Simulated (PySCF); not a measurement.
# C5H5BF3N (B(py)F3): what the fields show

Input

```
{"job": {"kind": "uv", "xc": "CAM-B3LYP", "basis": "def2-SVPD", "ip": false, "nstates": 10}, "charge": 0, "multiplicity": 1}
B     -0.118207     0.134187    -2.282879
N      0.000789     0.011276    -0.631379
C      1.066196     0.487551     0.016844
C      1.141831     0.445075     1.402689
C      0.080875    -0.107989     2.115523
C     -1.019172    -0.607815     1.419976
C     -1.021346    -0.533939     0.035378
H      1.851191     0.898933    -0.620156
H      2.023477     0.839784     1.909647
H      0.111127    -0.151904     3.206774
H     -1.867414    -1.053968     1.940910
H     -1.837375    -0.913675    -0.582290
F      1.143650     0.462915    -2.704746
F     -1.046554     1.117379    -2.495564
F     -0.541818    -1.103919    -2.686728
```

Command:

```sh
OMP_NUM_THREADS=1 python probes_run.py task.json out
```

Geometry: PBE0-D3(BJ)/def2-SVP.

The calculation used PySCF 2.14.0, CAM-B3LYP/def2-SVPD, SCF density, gas phase.

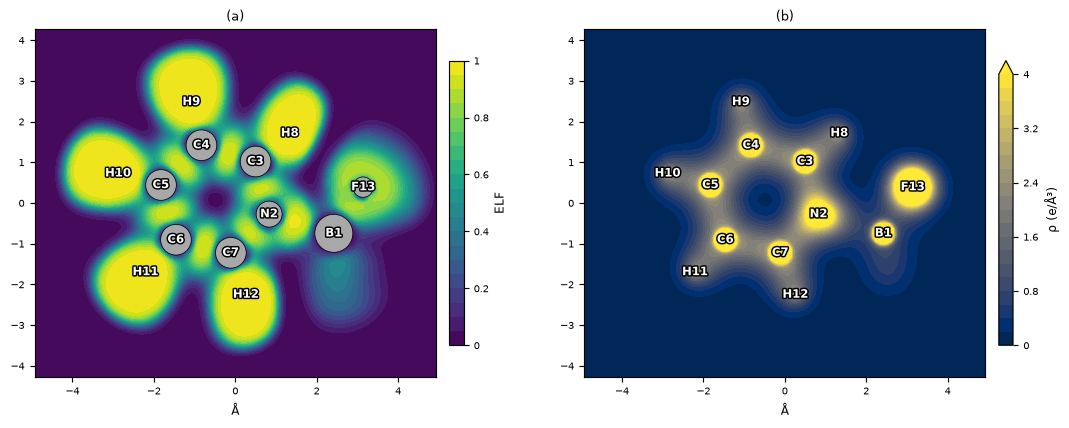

Figure 1. (a) electron localisation function; (b) electron density on the plane of atoms N2, C3 and H8. Grey discs cover the atomic cores in the ELF map.

> What does the map show?

- The section cuts through B, N, C, H and F sites.
- C–N (1.33 Å): ρ is about 2.5 e/Å³ halfway; the ELF peaks at about 0.95 between the atoms, as expected for a covalent bond.
- B–F (1.37 Å): ρ at the midpoint is about 1.9 e/Å³; the ELF peaks at about 0.85 between the atoms (a polar covalent bond).
- C–C (1.39 Å): ρ at the midpoint is about 2.1 e/Å³; the ELF peaks at about 0.95 between the atoms: a covalent bond.
- B–N (1.66 Å): the density is about 1.2 e/Å³ at the midpoint; the ELF peaks at about 0.95 between the atoms; a shared but strongly polarised pair.
- C–H (1.09 Å): ρ is about 2 e/Å³ halfway; the ELF climbs to about 1 towards the hydrogen, as it does in any bond to H: an ordinary covalent bond to hydrogen.
- The ELF also peaks beside F13, away from the bonds: lone-pair regions.

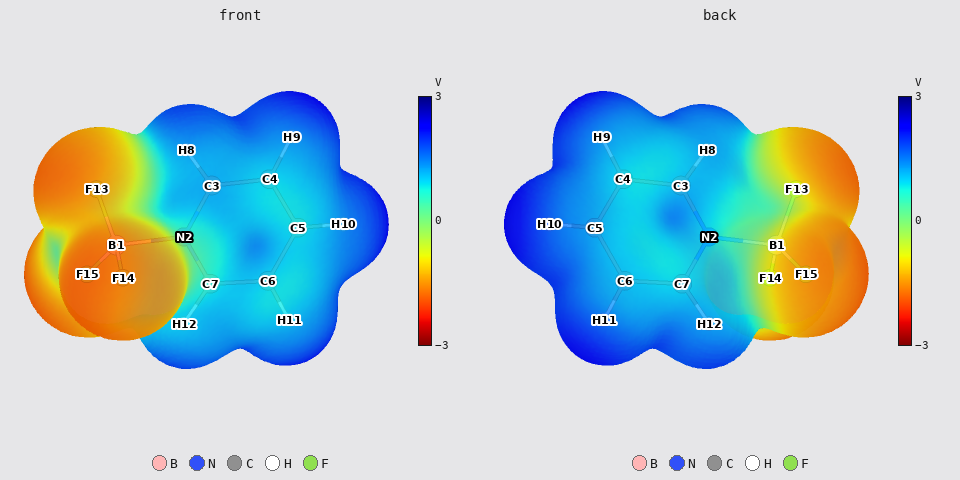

Figure 2. The electrostatic potential painted on the density surface at 0.004 e/bohr³, seen from the front and from behind; the colour scale runs from red (negative) to blue (positive).

> Where is the surface potential most negative and most positive?

The most negative region (about −1.9 V) lies over F14 and F15, the most positive (about +2.3 V) over H10.

> How polar is the molecule by this calculation?

Its dipole moment is 8.21 D.

The TDDFT CAM-B3LYP/def2-SVPD run behind this (15 atoms in its input) needed 83 s of wall time on one thread of Arm Neoverse V2, with a peak memory of 1.2 GiB. The host was shared, so the time is rough.
